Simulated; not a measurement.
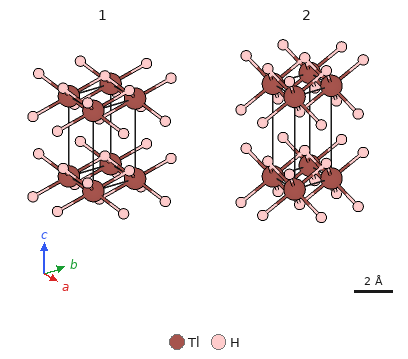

Two geometries of solid TlH2 (a generated structure, set up in P-3m1) (coarse preliminary run), drawn at one scale. One is the start of a relaxation, the other its converged end. Style: ball-and-stick. Shown: the cell of the calculation, slightly off an axis.

Method: DFT PBE, scalar-relativistic, plane waves, PAW. Settings: plane-wave cutoff 420 eV; k-point mesh 6 × 6 × 4; occupations gaussian; smearing width 0.1 eV; no spin polarisation; cell and atoms relaxed; force threshold 0.04 eV/Å; at most 70 steps.

Question: Which of the two is the end point?

Answer: Structure 1 is the relaxed one. After 8 accepted moves (10 points after the start) the energy has fallen by 0.622 eV per cell of the calculation. The largest force component goes from 0.29 to 0.0042 eV/Å. The pressure goes from 9.55 to −0.27 GPa. At 2 points the geometry stayed and the basis and grid were re-selected for the new cell (energy shift of 11.0 meV per cell of the calculation at most each time). The largest moves relative to the cell, 0.16 Å, are those of H atoms. Tl stays in place. The drawn cell changes as follows: a = b 3.151 → 3.563 Å (+13.1 %), c 5.073 → 4.393 Å (−13.4 %); the volume changes by +10.7 %. Among the contacts that change: H–Tl 2.215 → 2.258 Å. The space group stays P-3m1 (No. 164).

Cost: the PBE cell relaxation behind this (3 atoms in its input) needed 13 s on one thread of Arm Neoverse V1, with a peak memory of 0.29 GiB. Command: `dft run input.yaml --threads 1 --pin off --max-ram 2048MiB --backend cpu --events-out ev --progress --plain --runs-dir out`. The host was shared, and the program was a development build.
